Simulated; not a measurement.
**Ba: single-point calculation**

- system: Ba (6 atoms in the cell)
- method: DFT, PBE, plane waves, PAW, no spin polarisation

Figures and captions count atoms from 1; the log counts them from 0 in places.

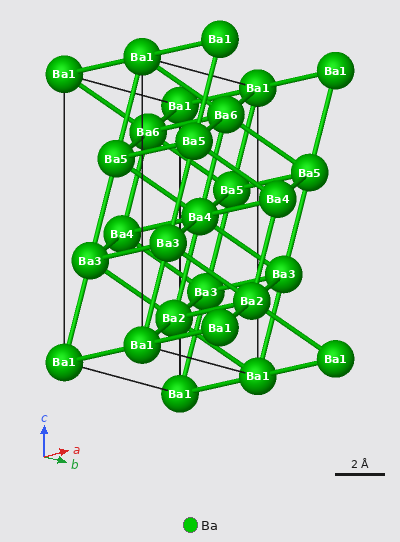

The structure as given in the input (ball-and-stick view of the cell of the calculation, repeated 2 × 1 × 1, seen at an oblique angle; atoms are numbered from 1 in the order of the input). An atom can appear more than once, as a periodic image. Near neighbours in the periodic cell (some may lie outside the picture): Ba has 8 Ba at 4.35 Å.

The input
```yaml
crystal:
  lattice:
    - [-2.5124974217, 2.5124974217, 2.5124974217]
    - [0.0, -5.0249948434, 5.0249948434]
    - [10.0499896868, 5.0249948434, 5.0249948434]
  atoms:
    - { symbol: Ba, position: [0.0, 0.0, 0.0] }
    - { symbol: Ba, position: [0.666666667, 0.5, 0.166666667] }
    - { symbol: Ba, position: [0.333333333, 0.0, 0.333333333] }
    - { symbol: Ba, position: [0.0, 0.5, 0.5] }
    - { symbol: Ba, position: [0.666666667, 0.0, 0.666666667] }
    - { symbol: Ba, position: [0.333333333, 0.5, 0.833333333] }
kpoints:
  mp_grid: { grid: [9, 5, 3] }
scf:
  occupations: { method: fermi_dirac, width: 0.05 }
hamiltonian:
  xc: pbe
  pseudopotentials: { kind: paw }
output:
  forces: true
  stress: true
  eigenvalues: true
accuracy: medium
```

Run as:
```bash
dft run input.yaml --threads 1 --pin off --max-ram 3584MiB --backend cpu --events-out ev --progress --plain --runs-dir out
```

What the program printed
```
Engine: dft, aarch64-unknown-linux-gnu
Pseudopotentials: kind: paw
Pseudopotential: Ba, paw, valence charge 10, recommended cutoff 420 eV (normal), Ba.paw
Functional definition: PBE
  parameter kappa = 0.804
  parameter beta = 0.06672455060314922
  exchange = pbe_x(kappa = kappa, mu = beta*pi^2/3)
  correlation = pbe_c(beta = beta)
Crystal: 6 atoms, lattice volume = 380.652 Å³
Basis set: ecut = 420 eV, 7465 PW (Γ), exchange–correlation on 60×96×180 points (8 copies of the dense FFT grid, shifted against one another)
Bands: 36, of which v1, the nominal top of the filled ones, is band 30 counted from 1 (29 counted from 0)
Symmetry: 24 space group operations
Space group: Im-3m (ITA 229), of the structure as read, at distance tolerance 7.2e-5 Å
k-points: 42 of 135
Non-local potential: Ba, projectors of the file, l = 0: 3, l = 1: 2, l = 2: 2, l = 3: 2
PAW form: soft (Blöchl's): semilocal exchange-correlation on the pseudo side does not see the compensation charge
PAW one-centre angular grid: Ba, 194 points (default); XC on 64 Gauss nodes
Initial density: superposition of atomic densities (neutral atoms: chi_scale 0, normalization atom), corrected by the library's trained network
Initial wavefunctions: pseudopotential atomic-orbital guess
Functional: x = pbe(κ = 0.804, μ = 0.2195149727645171), c = pbe(β = 0.06672455060314922)
SCF iter   1: F=—  HF=-35697.273354 eV  |F-HF|=—  |Δ(HF+E_count)|=         —  Δρ=9.96e-4  dr2=6.18e-3  ethr=1.77e-3  ⟨swp⟩=13.1  Hψ=8334  notcnv=0
preconditioner: auto → Kerker (q_TF=auto, 2.005 Å⁻¹)  [metal: Δε(μ)=0.008 eV  Ē_g=1.320 eV  σ=0.050 eV  W_gap=0.04  n_scr=56 (ndim 8)  ℏωp=6.6 eV  f_vac=0.000  D(μ)=7.52/eV (n_scr^D=48)]
SCF iter   2: F=—  HF=-35697.272168 eV  |F-HF|=—  |Δ(HF+E_count)|=   1.19e-3  Δρ=7.03e-4  dr2=2.87e-3  ethr=1.03e-5  ⟨swp⟩=3.1  Hψ=3244  notcnv=0
SCF iter   3: F=—  HF=-35697.272264 eV  |F-HF|=—  |Δ(HF+E_count)|=   9.59e-5  Δρ=1.32e-4  dr2=9.01e-5  ethr=4.78e-6  ⟨swp⟩=3.0  Hψ=2644  notcnv=0
SCF iter   4: F=—  HF=-35697.272375 eV  |F-HF|=—  |Δ(HF+E_count)|=   1.11e-4  Δρ=6.28e-5  dr2=8.28e-6  ethr=1.50e-7  ⟨swp⟩=2.3  Hψ=2564  notcnv=0
SCF iter   5: F=—  HF=-35697.272379 eV  |F-HF|=—  |Δ(HF+E_count)|=   4.06e-6  Δρ=7.12e-6  dr2=1.46e-7  ethr=1.38e-8  ⟨swp⟩=2.1  Hψ=2620  notcnv=0
SCF iter   6: F=-35697.272379 eV  HF=-35697.272379 eV  |F-HF|=5.20e-9  |Δ(HF+E_count)|=   1.06e-7  Δρ=2.25e-6  dr2=1.39e-8  ethr=1.67e-10  ⟨swp⟩=11.1  Hψ=7532  notcnv=0
the search or the solves at the SCF's close seem to have found levels that the self-consistency loop had missed (the run counts 1). By its estimate they hold 9.47e-9 electrons. The energies and the density leave them out; if the run goes on with those levels, later outputs use occupations computed again with them
SCF 1 converged in 6 iterations: F = -35697.272379 eV  dr2 = 1.39e-8
  greatest PAW one-centre occupation: 0.959 electrons in one spin orbital (limit 2), on the Ba atom at site 5 (counted from 0), in its partial waves of l = 0
```

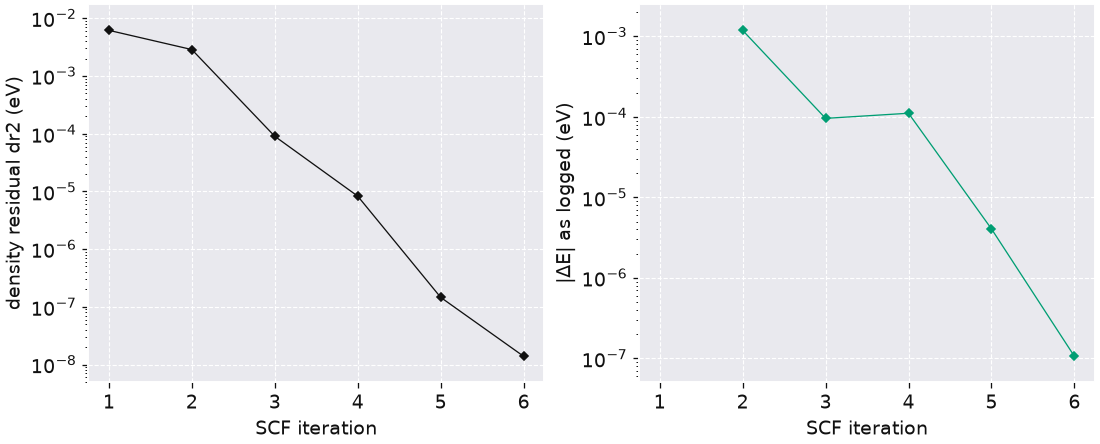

Convergence of the self-consistent field: density residual dr2 and size of the energy change against the SCF iteration. The residual falls at every step.

```
SCF converged after 6 iterations
Free energy (F): -35697.272379 eV
Harris-Foulkes:  -35697.272379 eV  (|F-HF|=5.20e-9)
Internal energy: -35697.210100 eV  (E = F + TS)
E sigma→0 (E₀):  -35697.241240 eV
Entropy (-TS):   -0.062280 eV (-10.380 meV/atom)
Fermi energy:    5.775959 eV
--- Per-component energies (eV) ---
  E_band       = -513.151222
  E_kinetic    = 997.992880
  E_local      = -2272.806278  (includes V_loc(G=0)·N_el)
  E_nonlocal   = 342.511334
  E_hartree    = 717.448455
  E_xc         = -998.843561
  E_vxc        = -801.157928  (∫ρ·V_xc dr)
  E_paw        = -31354.932307  (= ΣΔE_a)
  E_vpaw       = -214.584678  (= ΣTr[D̂ρ^β])
  E_aug_tail   = -0.000010  (compensation charges beyond the density's cutoff)
  E_ewald      = -3128.580613
  E_smearing   = -0.062280  (= −TS)
  E_closure    = 0.000000  (closes the sum)
  Σ components = -35697.272379   (vs F -35697.272379, Δ=0.00e0)
--- Forces (eV/Å), atoms counted from 1 ---
  atom   1  Ba     0.00000000     0.00000000     0.00000000
  atom   2  Ba     0.00000000    -0.00000000     0.00000000
  atom   3  Ba     0.00000000    -0.00000000    -0.00000000
  atom   4  Ba     0.00000000    -0.00000000    -0.00000000
  atom   5  Ba    -0.00000000     0.00000000    -0.00000000
  atom   6  Ba     0.00000000    -0.00000000    -0.00000000
  max |Σ_I F_I| component: 1.16e-25 eV/Å
--- Stress (GPa, compression-positive) ---
       -0.024961      -0.003541      -0.003541
       -0.003541      -0.012527       0.000950
       -0.003541       0.000950      -0.012527
  P = ⅓ Tr σ = -0.0167 GPa (-0.167 kbar)
--- Band table (eV; the first three rows and the last of 42) ---
  k-point 0: bands = ["-23.0980", "-23.0718", "-23.0718", "-23.0559", "-23.0507", "-23.0507", "-8.5038", "-8.3657", "-8.3657", "-8.3652", "-8.3652", "-8.3245", "-8.3245", "-8.1983", "-8.1392", "-8.1392", "-8.1095", "-8.1095", "-8.0797", "-8.0797", "-8.0551", "-8.0540", "-8.0537", "-8.0520", "3.0446", "4.3508", "4.3508", "4.9023", "5.8834", "5.8834", "6.3024", "6.3024", "6.3026", "6.3026", "6.4816", "6.6813"]
  k-point 1: bands = ["-23.0943", "-23.0844", "-23.0603", "-23.0547", "-23.0529", "-23.0522", "-8.4864", "-8.4373", "-8.4192", "-8.4061", "-8.2841", "-8.2785", "-8.2156", "-8.2052", "-8.2042", "-8.1048", "-8.1018", "-8.0966", "-8.0937", "-8.0914", "-8.0747", "-8.0660", "-8.0632", "-8.0560", "3.2155", "3.6877", "5.0440", "5.0743", "5.5178", "5.5968", "6.2216", "6.3491", "6.3851", "6.4773", "6.5472", "6.5650"]
  k-point 2: bands = ["-23.0940", "-23.0698", "-23.0698", "-23.0600", "-23.0527", "-23.0527", "-8.4636", "-8.4303", "-8.4303", "-8.3571", "-8.3571", "-8.2776", "-8.2776", "-8.1849", "-8.1508", "-8.1508", "-8.1029", "-8.1029", "-8.1000", "-8.0677", "-8.0624", "-8.0624", "-8.0548", "-8.0524", "3.2288", "4.4182", "4.4182", "4.7980", "5.5348", "5.5348", "6.3116", "6.3116", "6.5603", "6.5634", "6.5634", "6.7109"]
  k-point 41: bands = ["-23.0582", "-23.0548", "-23.0491", "-23.0485", "-23.0429", "-23.0389", "-8.4906", "-8.4776", "-8.4269", "-8.4243", "-8.4179", "-8.3924", "-8.3134", "-8.3122", "-8.3099", "-8.2581", "-8.2461", "-8.2082", "-8.1916", "-8.1690", "-8.1588", "-8.1158", "-8.0730", "-8.0591", "4.8682", "5.0066", "5.4035", "5.5963", "5.6791", "5.7119", "5.7498", "6.0560", "6.1545", "6.1602", "6.5241", "6.5446"]
```

Key numbers

```json
{"quantity": "outcome", "value": "converged"}
{"quantity": "space group (tolerance 0.01 Å)", "value": "Im-3m (229)"}
{"quantity": "electrons treated", "value": "60"}
{"quantity": "free energy", "value": "−35697.2724 eV"}
{"quantity": "Fermi energy", "value": "5.776 eV"}
{"quantity": "pressure", "value": "−0.02 GPa"}
{"quantity": "largest force (length of the vector)", "value": "under 0.001 eV/Å"}
{"quantity": "hardware", "value": "1 thread of Arm Neoverse V1, 24 GiB of memory available, shared host"}
{"quantity": "wall time", "value": "49 s"}
{"quantity": "peak memory", "value": "0.73 GiB"}
```

Notes

Settings chosen away from the usual ones: accuracy = "medium".
